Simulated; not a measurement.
# Relaxation around Zr on the C site in C

Zr on the C site in C, a crystal with space group Fd3̄m: charge state +1, in a supercell of 128 atoms whose total spin moment was set to 1 μB. The atoms were relaxed with PBEsol.

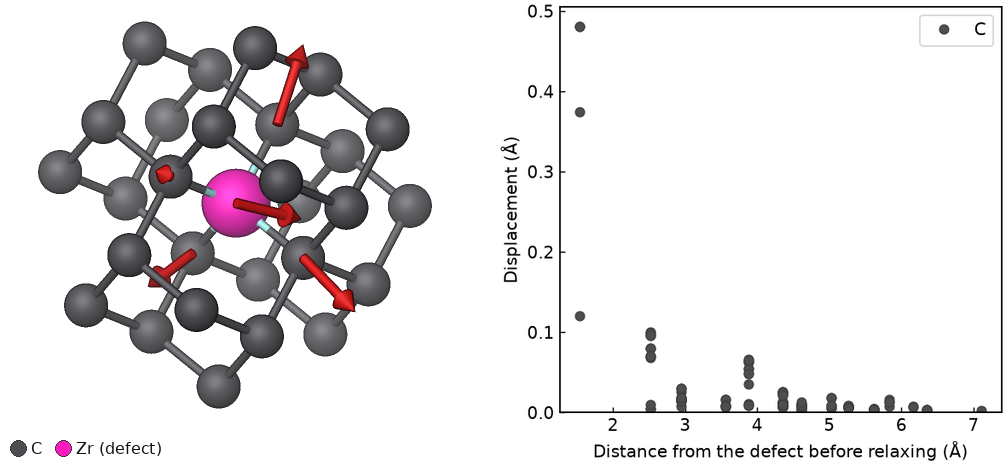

Left: the surroundings of the defect before relaxing, with arrows 3 times as long as the displacements. Right: how far each other atom moves.

The nearest neighbours of the Zr atom are four C. Their distance from it grows from 1.54 to 1.95 Å on average. They don't all do so alike: afterwards they lie between 1.89 and 2.10 Å away. Zr itself leaves the site's centre by 0.44 Å. The largest displacement of another atom is 0.48 Å; beyond 5.0 Å, half the shortest distance between a defect and its periodic image, no atom moves by more than 0.02 Å.

Run time: 14 min on 4 threads of Arm Neoverse V2, shared host (relaxation of atoms, PBEsol, spin-polarised, ZrC127, 128 atoms, charge +1, k-mesh 1×1×1, cutoff 420 eV).
